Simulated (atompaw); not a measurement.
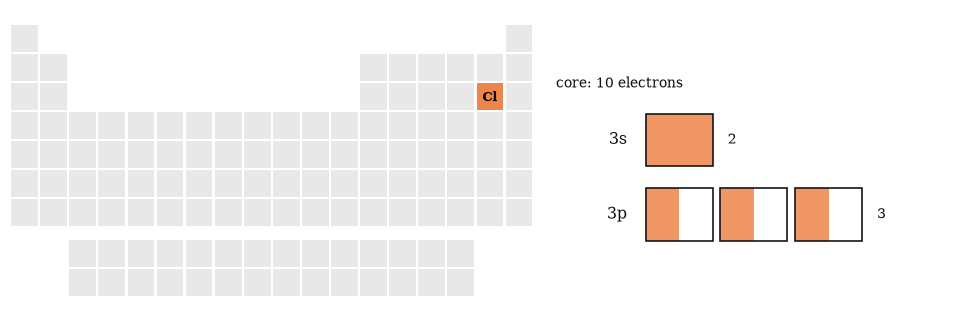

*Left, the place of chlorine in the periodic table; right, the valence shells of the reference configuration: a box for each of the 2l + 1 orbitals, shaded by the share of the shell that is filled, with the electron count at the right.*

**Pseudopotential generation, with input and output: Cl**

System: chlorine (Cl, Z = 17), core [Ne], reference valence 3s2 3p3 (an ion of charge +2), valence charge 7.
Method: PAW (atompaw) potential, LDA (PW92), scalar-relativistic, made with atompaw 4.2.0.5.

The input:
```
Cl 17
LDA-PW scalarrelativistic loggrid 1500 logderivrange -5 5 251
3 3 0 0 0 0
3 1 3
0 0 0
c
c
v
c
v
2
1.15 0.90 0.90 0.60
y
-2.75
n
y
-2.18
n
y
-0.15
n
custom rrkj gramschmidtortho gaussian
3 0 troulliermartins
1.15
1.15
1.15
1.15
0.85
```

The lines that ask for output files, and the closing END, are left off the end of the input.

Hardware: 1 CPU thread, shared host.

Launched with:
```bash
atompaw < Cl.input > Cl.log
```

Output:
```
 Completed calculations for Cl (AE)

 Exchange-correlation type: LDA, Perdew-Wang correlation

 Radial integration grid is logarithmic
 r0 =   4.7245608E-04 h =   8.0317534E-03   n =      1500 rmax =   8.0000000E+01

 Scalar relativistic calculation

 AEatom converged in  22 iterations
   nz     =  17.00
   delta  =       2.614547408276E-17

 All Electron Orbital energies:
  n  l      occupancy      energy
  1  0      2.0000000E+00 -2.0363470E+02
  2  0      2.0000000E+00 -2.0546963E+01
  3  0      2.0000000E+00 -3.2979591E+00
  2  1      6.0000000E+00 -1.6137117E+01
  3  1      3.0000000E+00 -2.3346442E+00

 Total energy
   Total                    :     -917.33140088578148

 ---
 Completed calculations for Cl (SC)

 Exchange-correlation type: LDA, Perdew-Wang correlation

 Radial integration grid is logarithmic
 r0 =   4.7245608E-04 h =   8.0317534E-03   n =      1500 rmax =   8.0000000E+01

 Scalar relativistic calculation

 SCatom converged in   1 iterations
   nz     =  17.00
   delta  =       2.847345755647E-18

 Valence Electron Orbital energies:
  n  l      occupancy      energy
   3  0      2.0000000E+00 -3.2979591E+00
   3  1      3.0000000E+00 -2.3346442E+00

 Total energy
   Total                    :     -917.33140088568882
   Valence                  :      -73.60184503016315

 PAW parameters:
       lmax =            2
         rc =    1.1512593861106477
        irc =          972
   rc_shape =   0.90464926862035722
    rc_vloc =   0.90464926862035722
    rc_core =   0.60044045362151932
   Vloc: Norm-conserving Troullier-Martins with l= 3;e=   0.0000E+00
   Projector type: RRKJ pseudization + Gram-Schmidt ortho.
   Gaussian compensation charge shape with gausstol =   1.0000E-04

 Number of basis functions     5
 No.   n  nodes  l      Energy         Cp coeff         Occ
  1    3    2    0   -0.3297959E+01  0.1000000E+01  0.2000000E+01
  2  999    3    0   -0.2750000E+01  0.2990754E-03  0.0000000E+00
  3    3    1    1   -0.2334644E+01  0.1000000E+01  0.3000000E+01
  4  999    2    1   -0.2180000E+01  0.2782353E-04  0.0000000E+00
  5  999    0    2   -0.1500000E+00  0.1000000E+01  0.0000000E+00

 Eigenvalues of overlap operator (in the basis of projectors):
    1        2.22453629E+00
    2        3.08230635E+00
    3        8.25591649E+00
    4        1.63014418E+01
    5        2.37599399E+01

 Orbital leakage outside PAW augmentation regions
   orb  is_core?  %out_of_sphere
   1 0    T           0.00
   2 0    T           0.35
   3 0    F          69.84
   2 1    T           0.44
   3 1    F          76.25

 Summary of PAW energies
   Total valence energy     :    -73.60186489340566
   Smooth energy            :    128.12209965423565
   One center               :   -201.72396454764132
   Smooth kinetic           :      8.94329933686905
   Vloc energy              :      0.00756219385966
   Smooth exch-corr         :    -18.75427675628566
   One-center xc            :    -33.08746781425793
```

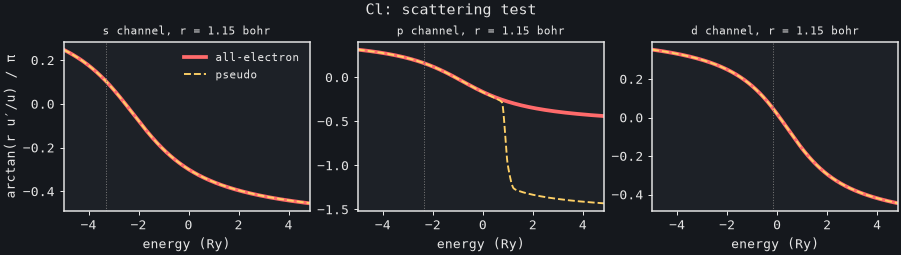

*Unwrapped phase arctan(r u′/u) in units of π against energy, all-electron (solid) and pseudo (dashed); the pseudo phase is matched to the all-electron one at the reference energy. Here u = r R(r). A near-vertical step is a level narrower than the spacing of the points behind the curves. The dotted line marks the reference energy of the channel.*

- Range over which the phases agree within 0.05 rad: s: over the whole range drawn; p: up to about 0.6 Ry; d: over the whole range drawn.
- Ghost states: Going away from the reference energies, the phases part by more than π/2 in: p at about 0.9 Ry (above its reference energy, pseudo phase lower). Such a step is either a state that only one of the two atoms has or an ordinary level shifted in energy. The separate test gives: ghost state below the valence levels: s at -104.3 eV. The bound ghosts lie below the range of the plot.

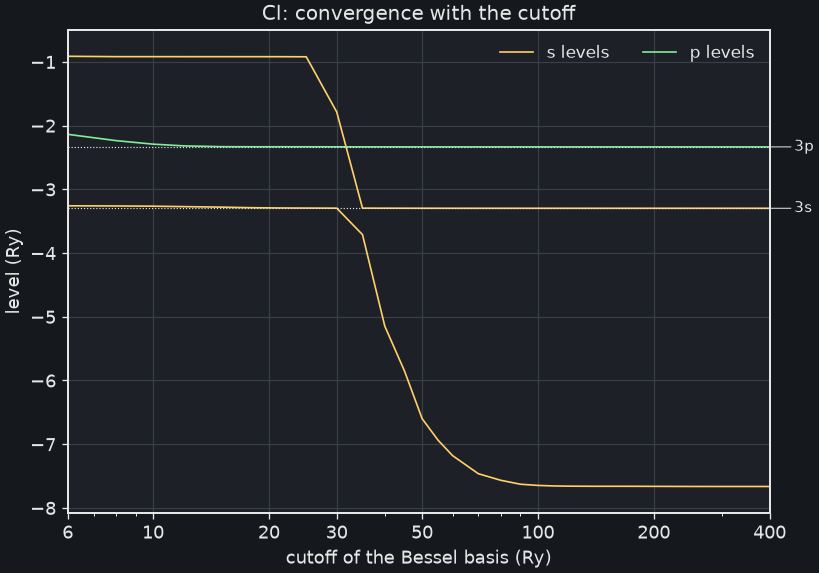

*The pseudo-atom Hamiltonian at the reference potential is diagonalised in spherical Bessel functions (20 bohr box) up to the cutoff. Curves: the lowest levels of each channel that holds a bound state. Dotted lines: the all-electron valence levels.*

- Ghost states: ghost state below the valence levels: s at -104.3 eV. A ghost is a state of the pseudo-atom that lies below a valence level of its channel, or is bound in a channel without one, and matches no all-electron valence level; bound levels above the valence ones can be real empty states. In Ry: s -7.66.
- All-electron valence levels: 3s: -3.3 Ry; 3p: -2.33 Ry.
- Onset of the ghost: the lowest s curve lies clearly below the lowest valence level of its channel from about 35 Ry on and ends at -7.66 Ry.

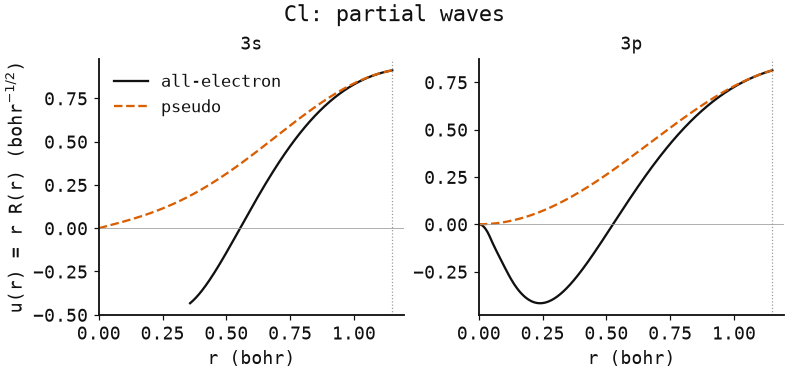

*All-electron valence functions (solid) with their pseudo partners (dashed). Dotted lines mark the matching radii. The innermost oscillations of some all-electron curves aren't drawn.*

Pseudo-waves: 3s has no node; 3p has no node.

Summary:

- outcome: generated, with a ghost state
- cutoffs needed: 30 Ry and 70 Ry (the cutoffs, on a coarse ladder, from which the occupation-weighted sum of valence levels, in a spherical-Bessel basis at the reference potential, stays within 10 and 1 mRy of its value at 400 Ry); ghost states and empty shells don't enter this sum
- ghost test: ghost state below the valence levels: s at -104.3 eV (spherical-Bessel basis up to 400 Ry, 20 bohr box)
- lowest eigenvalue of the overlap operator S in a Bessel basis (separate test): 0.52 (s channel)
- overlap eigenvalues printed by atompaw (projector basis): 2.22, 3.08, 8.26, 16.3, 23.8
- share of each valence orbital outside the PAW sphere: 3s 70 %, 3p 76 %
- clearest signs, in the scattering phases, of states that the all-electron atom lacks: p near 0.9 Ry
- range over which the phases arctan(r u′/u) at the test radius agree within 0.05 rad (a looser test near the poles than one of phase shifts): s: over the whole range computed; p: up to about 0.6 Ry; d: over the whole range computed
- valence energy, all-electron and PAW: −73.6018 and −73.6019 Ry
- wall time: 0.61 s

Remarks:

The potential has a bound ghost state, so it can't be used as it stands.
